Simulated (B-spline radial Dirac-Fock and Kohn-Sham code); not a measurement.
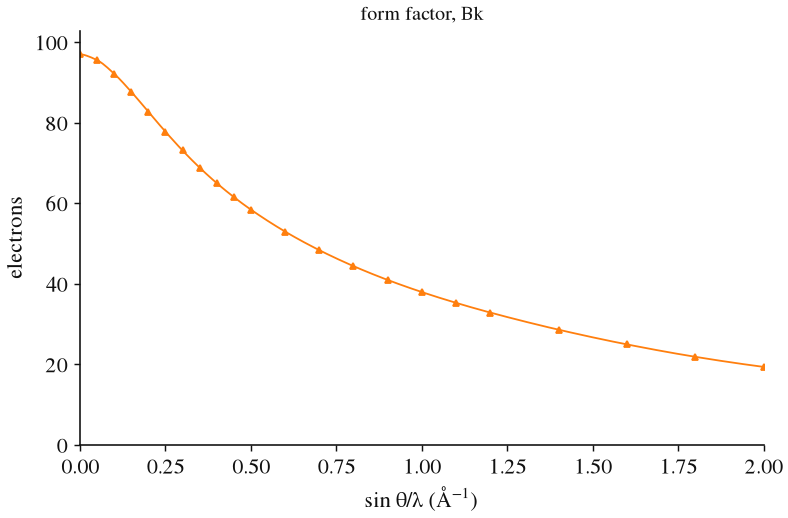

The X-ray form factor f against sin θ/λ. Species: atomic Bk in the configuration [Rn] 5f11, which is not the ground configuration. The calculation used the spherical Dirac–Fock density (average of configuration) (a B-spline radial code).

What is f at sin θ/λ = 1.00 Å⁻¹?

37.9 electrons.

How many electrons does the species have?

97, the value of f at zero angle.

Where has f fallen to half its forward value?

Near sin θ/λ = 0.70 Å⁻¹.
